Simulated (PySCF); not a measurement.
Run report: C₄H₇NSi, excited-state calculation

C₄H₇NSi, computed with TDDFT revPBE/def2-SVPD, vertical, gas phase, core orbitals frozen in the response (PySCF 2.14.0).

The geometry comes from this level: GFN2-xTB. It belongs to a series of runs on one base structure; here: revPBE/def2-SVPD; 12 states.

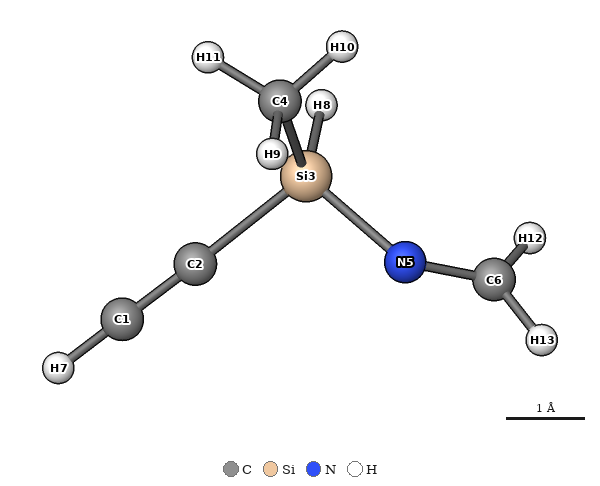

Figure 1. The structure (ball-and-stick view, seen at a tilt; atoms are numbered from 1 in the order of the input).

### The input
```
{"job": {"kind": "uv", "xc": "revPBE", "basis": "def2-SVPD", "nstates": 12, "ntriplets": 2, "tda": false}, "charge": 0, "multiplicity": 1}
C     -0.811557     2.880265     0.056916
C     -0.484074     1.737921     0.233729
Si    -0.009881    -0.028441     0.533699
C     -1.507794    -1.163894     0.279896
N      1.048795    -0.374318    -0.787918
C      2.230623    -0.752454    -0.890567
H     -1.097521     3.880525    -0.102882
H      0.524210    -0.144812     1.902844
H     -1.866769    -1.106531    -0.742845
H     -1.270375    -2.202235     0.492147
H     -2.320632    -0.868105     0.935492
H      2.900475    -0.957482    -0.048830
H      2.660111    -0.899954    -1.879408
```

The first line tells a small driver script what to run in PySCF; the rest is the geometry in Å.

Machine: 1 CPU thread, shared host.

Launch command:
```bash
OMP_NUM_THREADS=1 python <driver script> task.json out
```

### Log
```
coarse grid: 11376 points
cycle   1  E = -500.2585227280  dE =  4.565e-01  |g| = 6.750e-01  |ddm| = 9.147e+00
cycle   2  E = -499.9262835537  dE =  3.322e-01  |g| = 1.295e+00  |ddm| = 3.589e+00
cycle   3  E = -500.3390859426  dE = -4.128e-01  |g| = 4.040e-01  |ddm| = 2.601e+00
cycle   4  E = -500.3789635856  dE = -3.988e-02  |g| = 7.845e-02  |ddm| = 5.651e-01
cycle   5  E = -500.3788525940  dE =  1.110e-04  |g| = 8.440e-02  |ddm| = 1.684e-01
cycle   6  E = -500.3806682700  dE = -1.816e-03  |g| = 1.083e-02  |ddm| = 9.970e-02
cycle   7  E = -500.3807030295  dE = -3.476e-05  |g| = 2.958e-03  |ddm| = 2.735e-02
cycle   8  E = -500.3807054494  dE = -2.420e-06  |g| = 7.795e-04  |ddm| = 5.435e-03
final grid: 105360 points
cycle   9  E = -500.4613251960  dE = -2.596e-05  |g| = 1.001e-02  |ddm| = 1.662e-01
cycle  10  E = -500.4612867845  dE =  3.841e-05  |g| = 1.574e-02  |ddm| = 4.606e-02
cycle  11  E = -500.4613490360  dE = -6.225e-05  |g| = 3.917e-03  |ddm| = 3.135e-02
cycle  12  E = -500.4613526157  dE = -3.580e-06  |g| = 4.772e-04  |ddm| = 5.271e-03
cycle  13  E = -500.4613526758  dE = -6.015e-08  |g| = 1.605e-04  |ddm| = 1.121e-03
cycle  14  E = -500.4613526807  dE = -4.869e-09  |g| = 1.027e-04  |ddm| = 3.203e-04
cycle  15  E = -500.4613526833  dE = -2.562e-09  |g| = 2.577e-05  |ddm| = 1.285e-04
cycle  16  E = -500.4613526834  dE = -1.794e-10  |g| = 6.881e-06  |ddm| = 4.974e-05
```

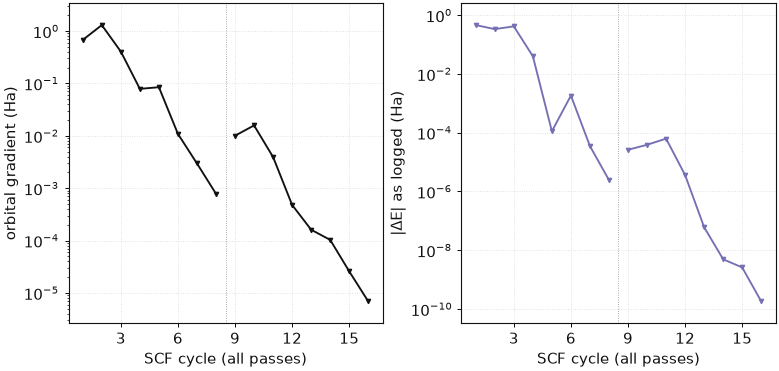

Figure 2. Convergence of the self-consistent field: orbital gradient and size of the energy change against the SCF cycle. The dotted line marks the change from a coarse to the final integration grid. The first 8 cycles use a coarse grid, the final grid takes over at cycle 9, and the field converges after 16 cycles in all.

```
converged SCF energy = -500.4613526834

Static polarisability (au): isotropic 83.473, principal 67.095 81.517 101.807

Singlet excitations
state   eV       nm        f      main configurations
  1   3.8183    324.7   0.00076   H->L 1.00
  2   4.8606    255.1   0.00384   H-1->L 0.99
  3   5.0122    247.4   0.00649   H->L+1 0.61, H-2->L 0.36
  4   5.0585    245.1   0.00778   H->L+2 0.83, H->L+1 0.11
  5   5.0733    244.4   0.02708   H-2->L 0.55, H->L+1 0.27, H->L+2 0.15
  6   5.8606    211.6   0.00631   H->L+3 1.00
  7   6.1817    200.6   0.04374   H-3->L 0.70, H-4->L 0.16
  8   6.2217    199.3   0.00316   H-1->L+1 0.53, H-1->L+2 0.22, H-2->L+1 0.15
  9   6.2630    198.0   0.02954   H->L+4 0.90
 10   6.3696    194.6   0.00105   H-2->L+1 0.55, H-1->L+2 0.43
 11   6.4213    193.1   0.01039   H-2->L+2 0.67, H-1->L+1 0.18
 12   6.4687    191.7   0.01355   H->L+5 0.92

Triplet excitations (Tamm-Dancoff, eV): 3.2508 4.7208
```

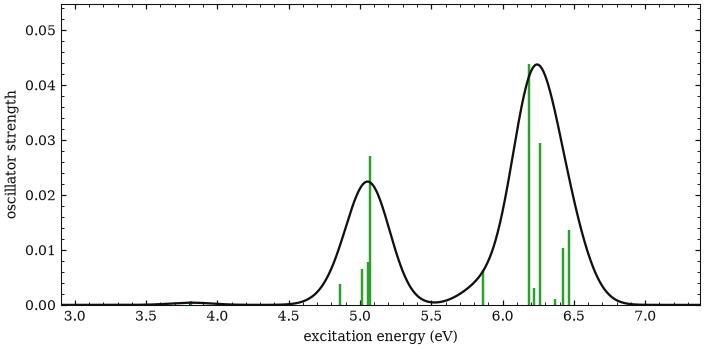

Figure 3. Computed excitations as sticks (degenerate states added up, dark ones marked on the axis), with a Gaussian envelope of 0.35 eV full width at half maximum, scaled to the tallest. Of the 12 states the lowest lies at 3.82 eV (f = 0.001); the strongest line is at 6.18 eV, or 201 nm (f = 0.044).

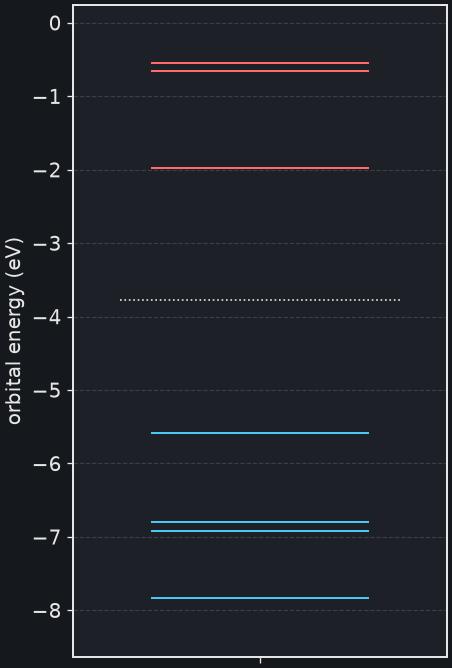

Figure 4. Orbital energies near the frontier; the dotted line parts filled from empty levels, and levels within 0.02 eV of each other stand side by side. Highest filled −5.59 eV, lowest empty −1.97 eV, 3.62 eV apart.

### Summary

```json
{"quantity": "outcome", "value": "converged"}
{"quantity": "total energy", "value": "−500.461353 hartree"}
{"quantity": "HOMO", "value": "−5.59 eV"}
{"quantity": "LUMO", "value": "−1.97 eV"}
{"quantity": "dipole moment", "value": "0.91 D"}
{"quantity": "mean polarisability", "value": "83.47 a.u."}
{"quantity": "lowest singlet excitation", "value": "3.82 eV"}
{"quantity": "wall time", "value": "22 s"}
{"quantity": "peak memory", "value": "0.52 GiB"}
```

### Notes

Settings chosen away from the usual ones: revPBE/def2-SVPD; 12 states.

Hardware used: one thread of Arm Neoverse V2. The machine was shared with other jobs.
